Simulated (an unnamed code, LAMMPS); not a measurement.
# Glassy 69SiO2-9K2O-9ZnO-12BaO (mol %) (89 atoms) in motion, part 2 of 3

How do the atoms of glassy 69SiO2-9K2O-9ZnO-12BaO (mol %) (89 atoms) move, and what local order do they keep?

unnamed code; Kohn-Sham DFT, revPBE, PAW (set soft_2), plane waves.

The cell: 22 Si, 6 K, 3 Zn, 4 Ba and 54 O. The quench rate of 10 K/ps is many orders above laboratory rates. The starting topology of bonds comes from the classical model. Sampling is at Γ alone, for a cell whose shortest periodic width is 11 Å. The levels lack spin–orbit coupling.

So far: Set-up; The classical run that made the cell; Dynamics started at 300 K.

## (3) Dynamics started at 300 K (continued)

Rows from the run:

| time (fs) | T (K) | potential (meV/atom) |
| --- | --- | --- |
| 0.0 | 297 | 0.0 |
| 13.0 | 531 | -34.2 |
| 27.0 | 433 | -22.9 |
| 40.0 | 395 | -27.6 |
| 53.0 | 455 | -33.6 |
| 66.0 | 422 | -32.1 |
| 80.0 | 370 | -34.7 |
| 93.0 | 396 | -45.5 |
| 106.0 | 392 | -45.9 |
| 119.0 | 375 | -45.6 |
| 133.0 | 338 | -42.8 |
| 146.0 | 355 | -46.7 |
| 159.0 | 344 | -48.4 |
| 172.0 | 351 | -49.4 |
| 186.0 | 312 | -46.6 |
| 199.0 | 362 | -54.9 |

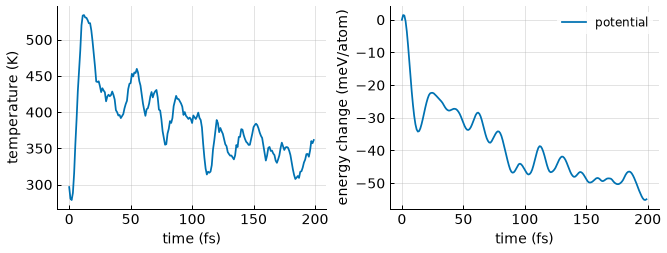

Temperature and energies against time.

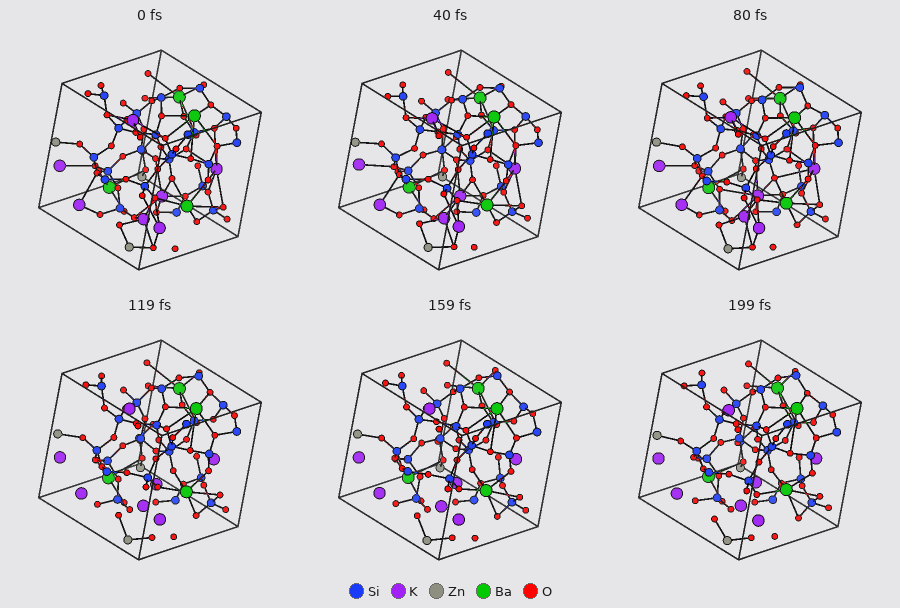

6 frames of the run. Bonds to atoms that aren't drawn are left out.

Mean square displacement from the first frame to the last: Si 0.063 Å², K 0.15 Å², Zn 0.066 Å², Ba 0.14 Å², O 0.13 Å².

Table of mean square displacement by time lag:

| time lag (fs) | Ba (Å²) | K (Å²) | O (Å²) | Si (Å²) | Zn (Å²) |
| --- | --- | --- | --- | --- | --- |
| 1.0 | 8.7e-6 | 2.0e-5 | 6.0e-5 | 3.6e-5 | 8.2e-6 |
| 9.0 | 7.0e-4 | 0.00156 | 0.00443 | 0.00261 | 6.4e-4 |
| 17.0 | 0.00247 | 0.00538 | 0.0127 | 0.00715 | 0.00218 |
| 29.0 | 0.00694 | 0.0146 | 0.0245 | 0.0122 | 0.00575 |
| 38.0 | 0.0115 | 0.0237 | 0.0325 | 0.0145 | 0.00913 |
| 46.0 | 0.0164 | 0.0328 | 0.0393 | 0.0166 | 0.0125 |
| 54.0 | 0.0218 | 0.0426 | 0.0448 | 0.0192 | 0.0163 |
| 62.0 | 0.0278 | 0.0528 | 0.0494 | 0.0221 | 0.0205 |
| 71.0 | 0.0349 | 0.0643 | 0.0550 | 0.0254 | 0.0256 |
| 83.0 | 0.0453 | 0.0789 | 0.0629 | 0.0294 | 0.0327 |
| 91.0 | 0.0529 | 0.0879 | 0.0676 | 0.0316 | 0.0375 |
| 100.0 | 0.0618 | 0.0972 | 0.0729 | 0.0339 | 0.0431 |

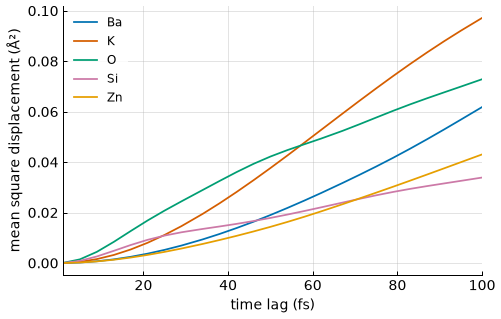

Mean square displacement against time lag.

Over the second half of 199 fs the temperature averages 352 K with swings of 23 K r.m.s. From first frame to last K has the largest mean square displacement, 0.15 Å² at the end; the farthest move is 0.88 Å. The mean temperature of 352 K lies well off the 300 K of the input, so the thermostat hasn't yet brought the run to equilibrium. The run spans 0.20 ps, too short for its means to be equilibrium values.

## (4) Distances and neighbours late in the run

The g(r) is a mean over the second half; what follows it is taken at the last frame.

Density 2.97 g/cm³, 15.47 Å³ an atom.

Mean of 14 frames. Pair distribution functions g(r), in bins of 0.2 Å:

| r (Å) | total | O-O | O-Si | O-K | O-Ba | O-Zn | Si-Si |
| --- | --- | --- | --- | --- | --- | --- | --- |
| 1.50 | 0.82 | 0.00 | 2.73 | 0.00 | 0.00 | 0.00 | 0.00 |
| 1.70 | 3.65 | 0.00 | 12.14 | 0.00 | 0.00 | 0.00 | 0.00 |
| 1.90 | 0.20 | 0.00 | 0.07 | 0.00 | 0.00 | 4.46 | 0.00 |
| 2.10 | 0.23 | 0.00 | 0.00 | 0.00 | 0.00 | 5.62 | 0.00 |
| 2.30 | 0.03 | 0.01 | 0.00 | 0.11 | 0.32 | 0.00 | 0.00 |
| 2.50 | 0.69 | 1.39 | 0.00 | 1.03 | 1.64 | 0.00 | 0.00 |
| 2.70 | 2.15 | 4.93 | 0.01 | 2.49 | 2.26 | 0.03 | 0.00 |
| 2.90 | 0.80 | 0.95 | 0.09 | 2.51 | 2.29 | 0.38 | 1.11 |
| 3.10 | 0.80 | 0.57 | 0.14 | 0.95 | 1.20 | 0.00 | 5.54 |
| 3.30 | 0.74 | 0.58 | 0.43 | 1.06 | 1.20 | 0.72 | 1.29 |
| 3.50 | 0.86 | 0.59 | 1.04 | 0.72 | 0.75 | 0.91 | 0.03 |
| 3.70 | 1.02 | 0.66 | 1.36 | 0.72 | 0.52 | 0.53 | 0.01 |
| 3.90 | 1.16 | 0.82 | 1.61 | 0.65 | 0.80 | 1.00 | 0.28 |
| 4.10 | 1.11 | 0.70 | 1.71 | 1.08 | 0.85 | 0.85 | 0.37 |
| 4.30 | 1.02 | 0.69 | 1.51 | 1.30 | 1.08 | 1.39 | 0.43 |
| 4.50 | 0.90 | 0.83 | 0.73 | 1.10 | 1.43 | 1.97 | 0.93 |
| 4.70 | 1.04 | 1.18 | 0.88 | 1.00 | 1.35 | 1.48 | 1.12 |
| 4.90 | 1.17 | 1.47 | 0.83 | 1.33 | 1.23 | 1.07 | 1.66 |
| 5.10 | 1.06 | 1.50 | 0.64 | 1.19 | 0.73 | 1.08 | 1.07 |
| 5.30 | 1.02 | 1.17 | 0.86 | 0.94 | 1.48 | 0.80 | 1.33 |
| 5.50 | 0.89 | 0.84 | 0.84 | 0.82 | 1.32 | 0.47 | 1.33 |

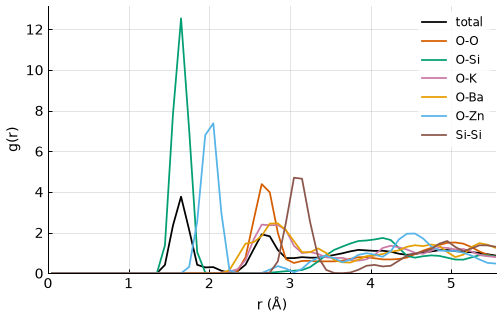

Pair distribution functions, lightly smoothed.

Bonds by pair of elements; cutoffs follow the first minimum of g(r), held within bounds set by covalent radii, and pairs that aren't listed don't count as bonded:

| pair A-B | cutoff (Å) | bonds | mean length (Å) | spread (Å) | shortest (Å) | B about A | A about B |
| --- | --- | --- | --- | --- | --- | --- | --- |
| O-Si | 2.16 | 88 | 1.65 | 0.046 | 1.56 | 1.63 | 4 |
| O-K | 3.15 | 33 | 2.80 | 0.177 | 2.47 | 0.611 | 5.5 |
| O-Ba | 3.29 | 24 | 2.80 | 0.194 | 2.42 | 0.444 | 6 |
| O-Zn | 2.48 | 12 | 2.02 | 0.051 | 1.96 | 0.222 | 4 |

The cutoffs for O-K and O-Ba fall short of the minimum of g(r), so counts run low and odd coordinations can be artefacts.

How many atoms have how many bonded neighbours:

| element | mean | 2 | 3 | 4 | 5 | 6 | 7 |
| --- | --- | --- | --- | --- | --- | --- | --- |
| Ba | 6 | 0 | 0 | 0 | 1 | 2 | 1 |
| K | 5.5 | 0 | 0 | 1 | 1 | 4 | 0 |
| O | 2.91 | 17 | 25 | 12 | 0 | 0 | 0 |
| Si | 4 | 0 | 0 | 22 | 0 | 0 | 0 |
| Zn | 4 | 0 | 0 | 3 | 0 | 0 | 0 |

Bond angles, per cent of each kind in bins of 5°:

| angle (°) | O-Si-O | O-K-O | O-Ba-O | K-O-Si | Si-O-Si |
| --- | --- | --- | --- | --- | --- |
| 50–55 | 0.0 | 4.0 | 6.6 | 0.0 | 0.0 |
| 55–60 | 0.0 | 7.9 | 0.0 | 0.0 | 0.0 |
| 60–65 | 0.0 | 2.6 | 3.3 | 0.0 | 0.0 |
| 65–70 | 0.0 | 0.0 | 4.9 | 0.0 | 0.0 |
| 70–75 | 0.0 | 6.6 | 8.2 | 0.0 | 0.0 |
| 75–80 | 0.0 | 4.0 | 3.3 | 0.0 | 0.0 |
| 80–85 | 0.0 | 9.2 | 6.6 | 4.2 | 0.0 |
| 85–90 | 0.0 | 2.6 | 9.8 | 6.2 | 0.0 |
| 90–95 | 0.8 | 7.9 | 6.6 | 10.4 | 0.0 |
| 95–100 | 3.8 | 7.9 | 3.3 | 20.8 | 0.0 |
| 100–105 | 20.5 | 5.3 | 6.6 | 6.2 | 0.0 |
| 105–110 | 33.3 | 2.6 | 3.3 | 12.5 | 0.0 |
| 110–115 | 19.7 | 2.6 | 4.9 | 2.1 | 0.0 |
| 115–120 | 18.9 | 2.6 | 4.9 | 18.8 | 0.0 |
| 120–125 | 3.0 | 5.3 | 8.2 | 6.2 | 5.9 |
| 125–130 | 0.0 | 7.9 | 1.6 | 6.2 | 14.7 |
| 130–135 | 0.0 | 7.9 | 1.6 | 2.1 | 17.6 |
| 135–140 | 0.0 | 4.0 | 1.6 | 4.2 | 17.6 |
| 140–145 | 0.0 | 2.6 | 3.3 | 0.0 | 20.6 |
| 145–150 | 0.0 | 1.3 | 3.3 | 0.0 | 5.9 |
| 150–155 | 0.0 | 1.3 | 4.9 | 0.0 | 2.9 |
| 155–160 | 0.0 | 1.3 | 0.0 | 0.0 | 0.0 |
| 160–165 | 0.0 | 1.3 | 1.6 | 0.0 | 11.8 |
| 165–170 | 0.0 | 0.0 | 0.0 | 0.0 | 2.9 |
| 170–175 | 0.0 | 1.3 | 0.0 | 0.0 | 0.0 |
| 175–180 | 0.0 | 0.0 | 1.6 | 0.0 | 0.0 |

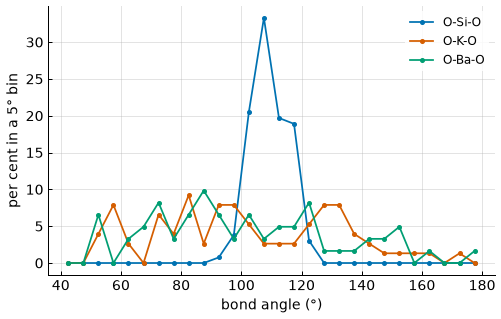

Distributions of the most common bond angles.

Bond angles (no mean is given where the spread exceeds 20°):

| angle | count | mean (°) | spread (°) |
| --- | --- | --- | --- |
| O-Si-O | 132 | 109 | 5.9 |
| O-K-O | 76 | - | - |
| O-Ba-O | 61 | - | - |
| K-O-Si | 48 | 107 | 14.3 |
| Si-O-Si | 34 | 140 | 12 |

Oxygen atoms by the number of network formers (Si, P, Ge, B, Al, As, Ga) bound to them:

| network formers bound to O | O atoms | per cent |
| --- | --- | --- |
| 0 | 0 | 0 |
| 1 | 20 | 37 |
| 2 | 34 | 63 |

Network units: each former by its oxygen neighbours and how many of them bridge to another former:

| former | O neighbours | bridging O | atoms |
| --- | --- | --- | --- |
| Si | 4 | 2 | 5 |
| Si | 4 | 3 | 10 |
| Si | 4 | 4 | 7 |

Bond length by coordination (bonds to H left out):

| element | coordination | atoms | mean bond length (Å) |
| --- | --- | --- | --- |
| Ba | 5 | 1 | 2.79 |
| Ba | 6 | 2 | 2.80 |
| Ba | 7 | 1 | 2.8 |
| K | 4 | 1 | 2.66 |
| K | 5 | 1 | 2.83 |
| K | 6 | 4 | 2.81 |
| O | 2 | 17 | 1.69 |
| O | 3 | 25 | 2.12 |
| O | 4 | 12 | 2.35 |

Rings of the network by King's shortest-path rule, up to 12 atoms, one path for each pair of neighbours; H, halogens, alkali and alkaline-earth atoms are left out, and the last column divides by all other atoms, bonded or not:

| ring size (atoms) | rings | per network atom |
| --- | --- | --- |
| 6 | 2 | 0.025 |
| 8 | 4 | 0.051 |
| 10 | 7 | 0.089 |
| 12 | 13 | 0.165 |

The O-Si-O angle averages 109° with a spread of 6°. Counting bonds to Si alone, not to Zn, 63 % of the oxygens join two of these atoms and 37 % one. The commonest Si unit has 4 oxygens, 3 of them shared with other formers (10 of 22 atoms). Rings of 12 atoms are the most common (50 % of those counted); sizes run from 6 to 12, where the search stops.

Cost of the run (unnamed code, dynamics of 199 steps, revPBE, K6Ba4Zn3Si22O54, 89 atoms, k-mesh 1×1×1, cutoff 420 eV): 25 min of wall time on 4 threads of Arm Neoverse V2, shared host.

[end of part 2 of 3]

[Hosts, paths, dates, database ids (printed as entryN), source tags and the programs' standing remarks are cut or masked in the printed files.]
